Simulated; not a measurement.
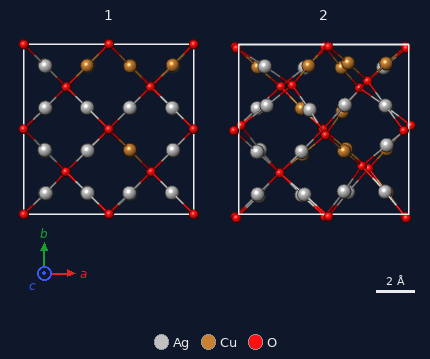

Two geometries of a crystal of Ag20Cu12O16 (a generated structure), drawn at one scale. One is the start of a relaxation, the other its converged end. A ball-and-stick model of the cell of the calculation, seen along the c axis.

Level of theory: DFT, PBEsol, PAW, plane waves. Set-up: plane-wave cutoff 420 eV; k-point mesh 1 × 1 × 1; mesh shifted by (0.25, 0.25, 0.25); no spin polarisation; cell relaxed at fixed shape; force threshold 0.03 eV/Å; at most 80 steps.

> Which one is relaxed?

Structure 2 is the relaxed one. The largest move relative to the cell is that of an O atom, 0.60 Å roughly along +a. Largest moves by element: O 0.60 Å, Ag 0.45 Å, Cu 0.34 Å. The volume changes by −0.2 %, with a = b = c 9.046 → 9.041 Å (−0.1 %). Near-neighbour distances that change, for instance: Cu–O 2.027 → 1.803 Å, Cu–O 1.990 → 1.787 Å, Ag–O 1.921 → 2.113 Å, Ag–O 1.912 → 2.097 Å. Bond angles that change, for instance: Ag–O–Ag 110.6° → 93.4°, Ag–O–Cu 110.0° → 94.8°, Cu–O–Cu 109.4° → 123.9°. The space group stays P1 (No. 1). Over 11 geometry steps the energy falls by 5.753 eV per cell of the calculation. Largest force component: 3.4 eV/Å at the start, 0.01 eV/Å at the end. The pressure goes from 2.29 to 0.00 GPa.

A run of the calculation behind this (48 atoms in its input) needed 10 s of wall time on one NVIDIA GB200 GPU, with 8 threads of Arm Neoverse V2. The command was `dft run in.yaml --threads 8 --pin off --max-ram 118750MiB --runs-dir r --events-out ev --progress --plain --backend cuda --devices 0, --max-vram 170GiB`. The host was shared, and the program was a development build.
